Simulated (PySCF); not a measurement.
## Run report: C$_{7}$H$_{9}$FO, NMR shielding calculation

System: C$_{7}$H$_{9}$FO.
Method: GIAO PBE0/def2-SVPD NMR shielding, non-relativistic, gas phase (PySCF 2.14.0).

The geometry comes from this level: GFN2-xTB. Figures and captions count atoms from 1; the log counts them from 0 in places.

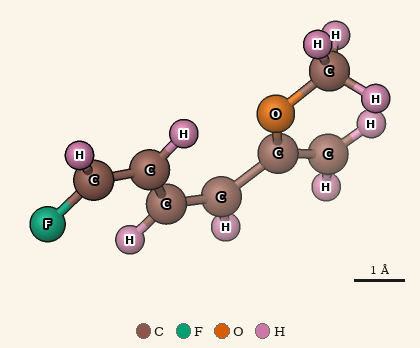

*The structure (ball-and-stick view, seen at a tilt).*

The input
```
{"job": {"kind": "nmr", "xc": "PBE0", "basis": "def2-SVPD", "pop": false}, "charge": 0, "multiplicity": 1}
C      1.494879    -1.069406    -1.728866
C      0.677446    -0.507328    -0.827346
C     -0.756028    -0.469770    -1.075545
C     -1.749231     0.035602    -0.324600
C     -1.637688     0.686401     0.953629
C     -2.680684     1.159602     1.632825
F     -3.944571     1.072023     1.179385
O      1.089040     0.052903     0.347144
C      2.464648     0.042395     0.634815
H      1.093840    -1.490101    -2.631212
H      2.560268    -1.131651    -1.609936
H     -1.026416    -0.926395    -2.017593
H     -2.758164    -0.046575    -0.709671
H     -0.659540     0.797581     1.388451
H     -2.634543     1.652435     2.592169
H      2.572128     0.531121     1.602122
H      2.851142    -0.979678     0.699845
H      3.034715     0.597159    -0.117272
```

The first line tells a small driver script what to run in PySCF; the rest is the geometry in Å.

Command:
```bash
OMP_NUM_THREADS=1 python <driver script> task.json out
```

What the program printed
```
coarse grid: 15360 points
cycle   1  E = -446.1938138839  dE =  1.239e+00  |g| = 6.205e-01  |ddm| = 1.116e+01
cycle   2  E = -446.1222235059  dE =  7.159e-02  |g| = 8.592e-01  |ddm| = 2.635e+00
cycle   3  E = -446.2724784904  dE = -1.503e-01  |g| = 1.142e-01  |ddm| = 1.583e+00
cycle   4  E = -446.2750310937  dE = -2.553e-03  |g| = 5.622e-02  |ddm| = 3.335e-01
cycle   5  E = -446.2757466286  dE = -7.155e-04  |g| = 1.640e-02  |ddm| = 1.429e-01
cycle   6  E = -446.2758158799  dE = -6.925e-05  |g| = 3.308e-03  |ddm| = 5.611e-02
cycle   7  E = -446.2758184421  dE = -2.562e-06  |g| = 9.977e-04  |ddm| = 1.175e-02
final grid: 149616 points
cycle   8  E = -446.3463921996  dE = -5.285e-05  |g| = 1.007e-02  |ddm| = 3.308e-01
cycle   9  E = -446.3463783041  dE =  1.390e-05  |g| = 1.356e-02  |ddm| = 7.247e-02
cycle  10  E = -446.3464143435  dE = -3.604e-05  |g| = 1.914e-03  |ddm| = 2.743e-02
cycle  11  E = -446.3464151582  dE = -8.147e-07  |g| = 3.171e-04  |ddm| = 4.426e-03
cycle  12  E = -446.3464151743  dE = -1.611e-08  |g| = 1.999e-04  |ddm| = 1.255e-03
cycle  13  E = -446.3464151840  dE = -9.730e-09  |g| = 3.693e-05  |ddm| = 5.121e-04
cycle  14  E = -446.3464151843  dE = -2.898e-10  |g| = 1.536e-05  |ddm| = 1.305e-04
```

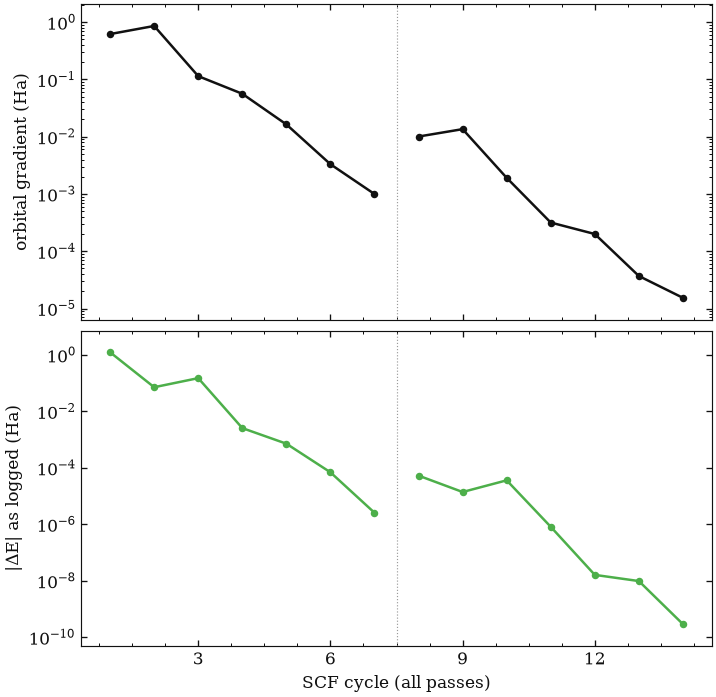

*Convergence of the self-consistent field: orbital gradient and size of the energy change against the SCF cycle. The dotted line marks the change from a coarse to the final integration grid.*

The first 7 cycles use a coarse grid, the final grid takes over at cycle 8, and the field converges after 14 cycles in all.

```
converged SCF energy = -446.3464151843

GIAO shielding tensors (ppm)
atom      isotropic    diamagn.    paramagn.     s11        s22        s33       span
  0 C      106.659     281.090    -174.431     35.513    110.184    174.280    138.767
  1 C       32.362     247.859    -215.497    -60.915     48.775    109.226    170.141
  2 C       71.702     305.387    -233.685    -16.070     79.150    152.025    168.095
  3 C       75.299     290.000    -214.700    -21.262     65.620    181.540    202.802
  4 C       85.026     270.548    -185.522    -15.555     99.192    171.441    186.995
  5 C       45.988     278.656    -232.669    -30.233     74.166     94.030    124.263
  6 F      318.512     457.346    -138.834    223.653    279.689    452.195    228.542
  7 O      243.498     393.933    -150.435    135.586    270.404    324.506    188.920
  8 C      141.860     246.066    -104.206    113.944    124.786    186.850     72.906
  9 H       27.416      38.246     -10.830     25.364     26.771     30.113      4.749
 10 H       27.636      24.216       3.420     25.425     25.646     31.837      6.412
 11 H       25.870      24.846       1.024     22.961     24.334     30.315      7.354
 12 H       25.002      27.203      -2.201     22.124     23.272     29.610      7.486
 13 H       24.385      47.485     -23.100     20.055     22.127     30.974     10.919
 14 H       25.142      27.035      -1.893     22.066     25.163     28.197      6.131
 15 H       27.696      37.872     -10.176     23.572     26.582     32.934      9.362
 16 H       28.185      28.310      -0.125     25.288     25.665     33.602      8.313
 17 H       28.184      28.303      -0.119     25.287     25.668     33.598      8.311
```

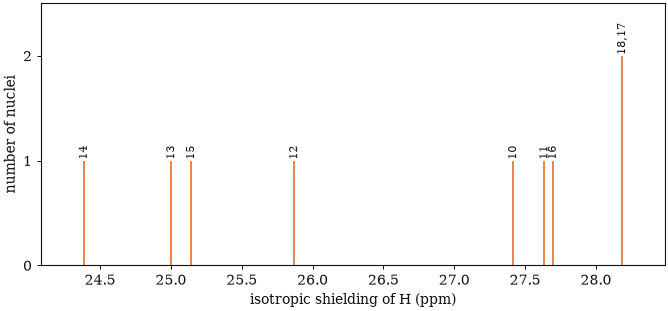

*Isotropic shieldings of the hydrogen nuclei in this fixed geometry, labelled by atom number; shielding grows to the right, so chemical shift grows to the left.*

The least shielded is H14 (24.4 ppm), the most shielded H17 (28.2 ppm).

Summary

- outcome: converged
- total energy: −446.346415 hartree
- HOMO: −6.15 eV
- LUMO: −1.32 eV
- dipole moment: 2.50 D
- isotropic shielding, C: 32.4 to 141.9 ppm
- isotropic shielding, F: 318.5 ppm
- isotropic shielding, O: 243.5 ppm
- isotropic shielding, H: 24.4 to 28.2 ppm
- hardware: 1 CPU thread, shared host
- wall time: 36 s
- peak memory: 1.1 GiB

Remarks

Settings chosen away from the usual ones: PBE0/def2-SVPD.

Hardware: one thread of Arm Neoverse V2. The machine was shared with other jobs.
